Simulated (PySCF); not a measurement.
# CH2 (SMILES [CH2]) at 3 levels

Aim: a comparison of 3 runs (UCAM-B3LYP/pcseg-0, UCAM-B3LYP/pcseg-1, UCAM-B3LYP/pcseg-2) of CH2. Input form: a Python script.

The results are computed with PySCF 2.14.0.

### 1 The structure to begin with

CH2 has 3 atoms, charge 0, and is taken as a triplet. SMILES: `[CH2]`. The shape is that of a GFN2-xTB optimisation.

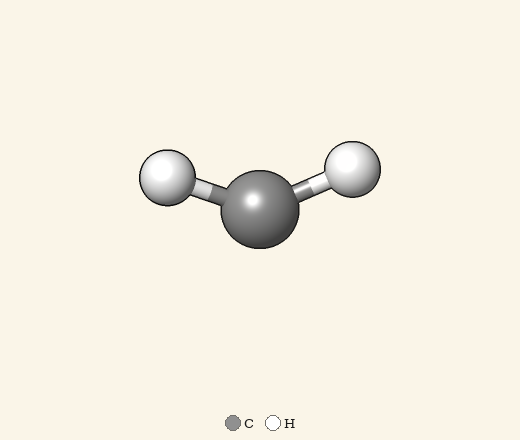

Viewed from a chosen angle; carbon grey, hydrogen white.

### 2 The response to a field at UCAM-B3LYP/pcseg-0 (run 1)

File calc.py:

```python
import numpy
from pyscf import gto, dft
from pyscf.prop.polarizability import uks

mol = gto.M(
    atom='''
C      0.304643    -0.389643     0.128407
H      1.036382     1.382732     0.719683
H     -1.341025    -0.993089    -0.848090
''',
    spin=2,
    verbose=4,
    charge=0,
    max_memory=1860,
    basis='pcseg-0',
    unit='bohr',
)

mf = dft.UKS(mol, xc='cam-b3lyp')
mf.grids.level = 4
mf.conv_tol = 1e-10
mf.kernel()
if not mf.converged:
    mf = mf.newton().run(mf.mo_coeff, mf.mo_occ)

energy = mf.e_tot
print('E(%s) = %.9f' % ('CAM-B3LYP', energy))
pol = uks.Polarizability(mf)
alpha = pol.polarizability()
print('isotropic polarizability %.4f bohr^3' % (numpy.trace(alpha) / 3))
alpha_w = pol.polarizability_with_freq(freq=0.0774)
```

Started as:

```
$ OMP_NUM_THREADS=1 python calc.py
```

Log:

```text
PySCF version 2.14.0

[INPUT] num. atoms = 3
[INPUT] num. electrons = 8
[INPUT] charge = 0
[INPUT] spin (= nelec alpha-beta = 2S) = 2
[INPUT] symmetry False subgroup None
[INPUT] Mole.unit = bohr
[INPUT] Symbol           X                Y                Z      unit          X                Y                Z       unit  Magmom
[INPUT]  1 C      0.161210133066  -0.206190195995   0.067950058123 AA    0.304643000000  -0.389643000000   0.128407000000 Bohr   0.0
[INPUT]  2 H      0.548429736208   0.731710263210   0.380839842687 AA    1.036382000000   1.382732000000   0.719683000000 Bohr   0.0
[INPUT]  3 H     -0.709639869274  -0.525520067215  -0.448789900809 AA   -1.341025000000  -0.993089000000  -0.848090000000 Bohr   0.0

[... 41 lines left out ...]
WARN: HOMO -0.15383301706538 >= LUMO -0.194759167081296
[... 38 lines left out ...]
converged SCF energy = -39.0267466953931  <S^2> = 2.0046117  2S+1 = 3.0030729
[... 3 lines left out ...]
isotropic polarizability 6.9926 bohr^3
```

Wall time 3.6 s (1 thread of Arm Neoverse V1, shared host); peak memory 0.23 GiB.

### 3 The polarisability at UCAM-B3LYP/pcseg-1 (run 2)

File job.py:

```python
import numpy
from pyscf import gto, dft
from pyscf.prop.polarizability import uks

system = gto.Mole()
system.atom = 'C 0.161210 -0.206190 0.067950; H 0.548430 0.731710 0.380840; H -0.709640 -0.525520 -0.448790'
system.verbose = 3
system.spin = 2
system.basis = 'pcseg-1'
system.max_memory = 1860
system.charge = 0
system.build()

mf = dft.UKS(system, xc='cam-b3lyp')
mf.grids.level = 4
mf.conv_tol = 1e-10
mf.kernel()
if not mf.converged:
    mf = mf.newton().run(mf.mo_coeff, mf.mo_occ)

etot = mf.e_tot
print('E = %.10f Eh' % etot)
pol = uks.Polarizability(mf)
alpha = pol.polarizability()
print('isotropic polarizability %.4f bohr^3' % (numpy.trace(alpha) / 3))
alpha_w = pol.polarizability_with_freq(freq=0.0774)
```

Started as:

```
$ OMP_NUM_THREADS=1 python job.py
```

Log:

```text
WARN: HOMO -0.161680479689168 >= LUMO -0.200511237843984

converged SCF energy = -39.1171336262128  <S^2> = 2.0047978  2S+1 = 3.0031968
E = -39.1171336262 Eh
isotropic polarizability 8.1704 bohr^3
```

Wall time 6.6 s (1 thread of Arm Neoverse V1, shared host); peak memory 0.25 GiB.

### 4 The polarisability at UCAM-B3LYP/pcseg-2 (run 3)

File calc.py:

```python
# [CH2]
import numpy
from pyscf import gto, dft
from pyscf.prop.polarizability import uks

system = gto.Mole()
system.atom = [
    ('C', (0.161210, -0.206190, 0.067950)),
    ('H', (0.548430, 0.731710, 0.380840)),
    ('H', (-0.709640, -0.525520, -0.448790)),
]
system.charge = 0
system.basis = 'pcseg-2'
system.spin = 2
system.max_memory = 1860
system.verbose = 3
system.build()

mf = dft.UKS(system)
mf.xc = 'cam-b3lyp'
mf.conv_tol = 1e-10
mf.grids.level = 4
mf.kernel()
if not mf.converged:
    mf = mf.newton().run(mf.mo_coeff, mf.mo_occ)

e_tot = mf.e_tot
print(f'total energy: {e_tot:.8f} hartree')
pol = uks.Polarizability(mf)
alpha = pol.polarizability()
print('isotropic polarizability %.4f bohr^3' % (numpy.trace(alpha) / 3))
alpha_w = pol.polarizability_with_freq(freq=0.0774)
```

Started as:

```
$ OMP_NUM_THREADS=1 python calc.py
```

Log:

```text
WARN: HOMO -0.166622917145498 >= LUMO -0.204744934900511

converged SCF energy = -39.1413550890314  <S^2> = 2.0051744  2S+1 = 3.0034476
total energy: -39.14135509 hartree
isotropic polarizability 11.0532 bohr^3
```

It took 23 s on 1 thread of Arm Neoverse V1, shared host; peak memory 0.34 GiB.

### 5 The series

| run | level | energy (Eh) | dipole moment (D) | HOMO energy (eV) | LUMO energy (eV) | wall time |
| --- | --- | --- | --- | --- | --- | --- |
| 1 | UCAM-B3LYP/pcseg-0 | -39.026747 | 0.77 | -8.36 | -0.43 | 3.6 s |
| 2 | UCAM-B3LYP/pcseg-1 | -39.117134 | 0.67 | -8.47 | -0.84 | 6.6 s |
| 3 | UCAM-B3LYP/pcseg-2 | -39.141355 | 0.67 | -8.54 | -1.12 | 23 s |

### 6 Outcome

| quantity | value |
| --- | --- |
| run 3: total energy | -39.14136 Eh |
| run 3: dipole moment | 0.67 D |
| run 3: HOMO energy (highest over α and β) | -8.54 eV |
| run 3: LUMO energy (lowest over α and β) | -1.12 eV |
| run 3: ⟨S²⟩ | 2.005 |
| run 3: mean static polarisability | 11.1 bohr³ |
| run 3: mean polarisability at ω = 0.0774 Eh | 11.4 bohr³ |

In words: The dipole moment (its size) runs from 0.67 D (UCAM-B3LYP/pcseg-1) to 0.77 D (UCAM-B3LYP/pcseg-0). All runs together took 33 s, the longest 23 s.
